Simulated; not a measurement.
# H4O2Si2 (SMILES O=[Si](O)[SiH3]): what the fields show

```xyz
8

O     1.2356   -1.5895    1.3487
Si    0.8312   -0.3958    0.4497
O     1.9217    0.7036   -0.1608
Si   -1.3646    0.0539   -0.2809
H     1.5464    1.4301   -0.6922
H    -1.5604   -0.6223   -1.6106
H    -2.3435   -0.4795    0.7218
H    -1.5532    1.5364   -0.4662
```

The calculation used RKS PBE-D4/def2-SVP.

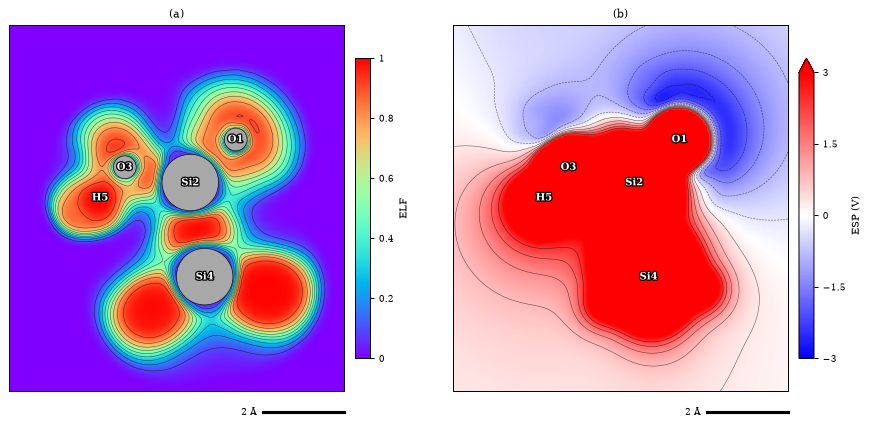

Figure 1. (a) electron localisation function; (b) molecular electrostatic potential on the plane of atoms O1, Si2 and O3. Grey discs cover the atomic cores in the ELF map.

Question: Read the bonding off the picture.

Answer:
- Atoms in the plane: O, Si and H.
- Si–O (1.55 Å): the ELF peaks at about 0.80 between the atoms; a shared but strongly polarised pair.
- Si–Si (2.36 Å): the ELF peaks at about 1 between the atoms (localised, covalent bonding).
- O–H (0.98 Å): the ELF climbs to about 1 towards the hydrogen, as it does in any bond to H (an ordinary covalent bond to hydrogen).
- Si–O (1.66 Å): the ELF peaks at about 0.85 between the atoms: a polar covalent bond.
- The ELF also peaks beside O3 and O1, away from the bonds: lone-pair regions.
- In this plane, outside the dense part of the molecule, the potential is most negative (−2.7 V) near O1.

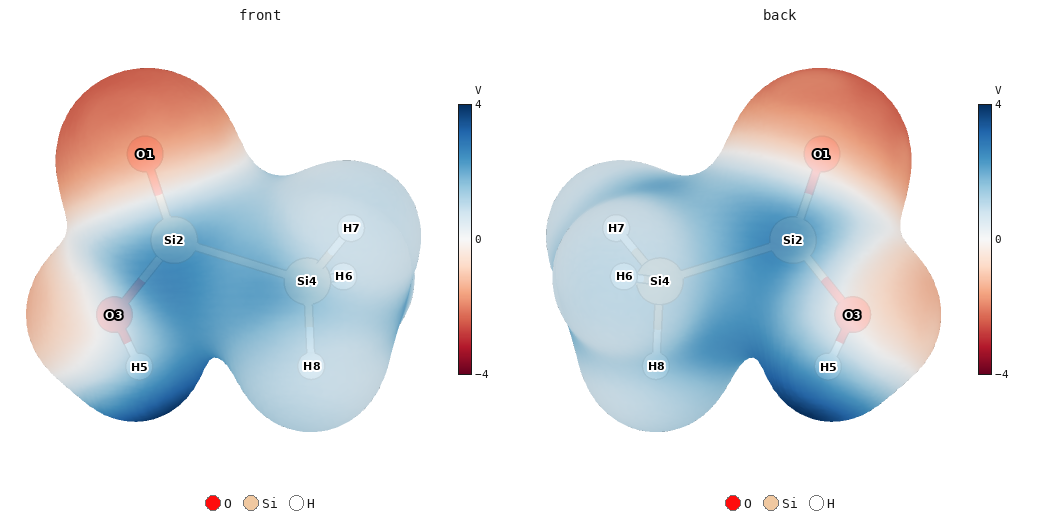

Figure 2. The electrostatic potential painted on the density surface at 0.004 e/bohr³, seen from the front and from behind; the colour scale runs from red (negative) to blue (positive).

Question: Which sites attract a positive test charge, and which a negative one?

Answer: A positive charge is drawn to the negative regions and a negative charge to the positive ones. The most negative region (about −2.4 V) lies over O1, the most positive (about +3.9 V) over H5. O1 is a likely acceptor of a hydrogen bond.

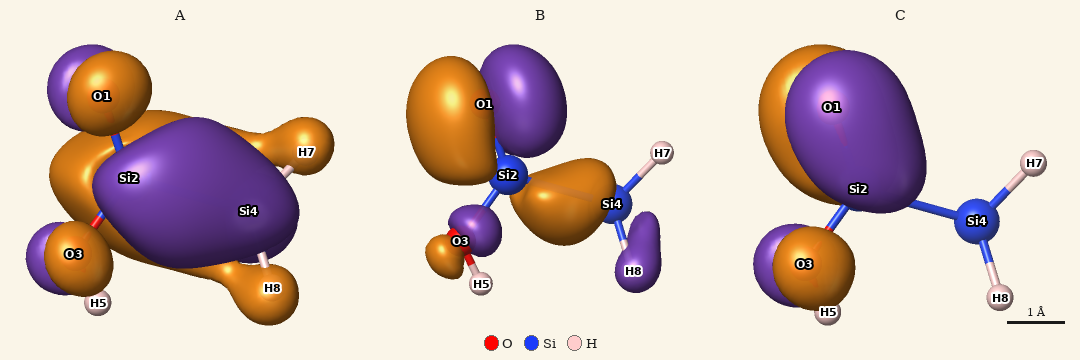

Figure 3. Three frontier orbitals at ±0.08 Å⁻³ᐟ² (orange and purple are the two phases), in no order.

Question: Which picture is the HOMO−1, the HOMO and the LUMO?

Answer: C is the HOMO−1 (−6.90 eV). Its weight (Hirshfeld) is mainly on O1 (about 70 %), Si2 (about 20 %) and O3 (about 10 %). B is the HOMO (−6.28 eV). Its weight (Hirshfeld) is mainly on O1 (about 70 %) and Si4 (about 5 %); largely a lone pair of O1. A is the LUMO (−2.34 eV). It lies mainly on Si2 (about 45 %), Si4 (about 20 %), O1 (about 15 %) and O3 (about 10 %).

Question: What is the HOMO–LUMO gap?

Answer: 3.94 eV between the orbital energies.

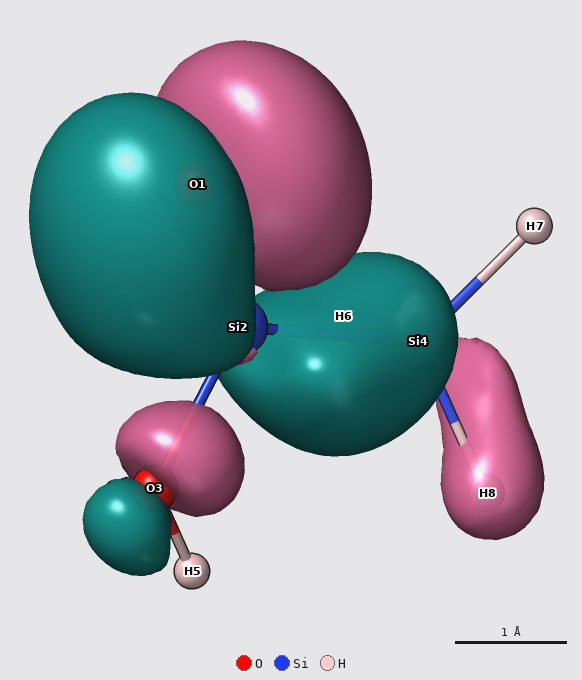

Figure 4. One frontier orbital at ±0.08 Å⁻³ᐟ² (teal and pink are the two phases), seen at an oblique angle.

Question: Which orbital is it: HOMO or LUMO?

Answer: The HOMO, at −6.28 eV. By Hirshfeld shares it lies mainly on O1 (about 70 %) and Si4 (about 5 %); largely a lone pair of O1.

Timing: the PBE-D4/def2-SVP relaxation behind this (8 atoms in its input) took 17 s on one thread of Arm Neoverse V1, with a peak memory of 0.11 GiB. Command: `dft run input.yaml --threads 1 --pin off --max-ram 2048MiB --backend cpu --events-out ev --progress --plain --runs-dir out`. The host was shared, and the program was a development build.
